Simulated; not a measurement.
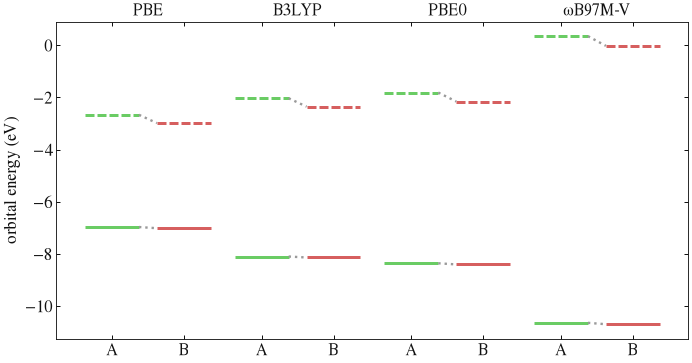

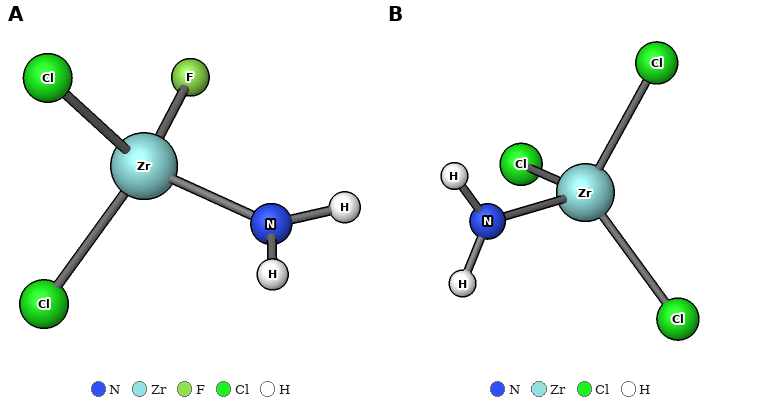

One change: A, ZrNH₂Cl₂F (SMILES [NH2][Zr]([F])([Cl])[Cl]), becomes B, ZrNH₂Cl₃ (SMILES [NH2][Zr]([Cl])([Cl])[Cl]). F on Zr is replaced by Cl. HOMO (solid) and LUMO (dashed) computed in def2-TZVPP at PBE0-D4/def2-TZVP geometries, both minima by their frequencies, gas phase. Empty levels above zero depend strongly on the basis.

### What does the change do to HOMO and LUMO?

PBE: the HOMO falls by 0.05 eV, the LUMO falls by 0.32 eV, and the separation goes from 4.30 to 4.03 eV. B3LYP: the HOMO falls by 0.04 eV, the LUMO falls by 0.32 eV, and the separation goes from 6.07 to 5.79 eV. PBE0: the HOMO falls by 0.04 eV, the LUMO falls by 0.34 eV, and the separation goes from 6.55 to 6.25 eV. ωB97M-V: the HOMO falls by 0.05 eV, the LUMO falls by 0.37 eV, and the separation goes from 11.00 to 10.68 eV.

### Do the functionals agree on the effect?

They agree on the direction for both levels; the HOMO shift lies between −0.05 and −0.04 eV and the LUMO shift between −0.37 and −0.32 eV, while the separations themselves differ by up to 6.7 eV between functionals.

Known limits of this run: core potentials past krypton.
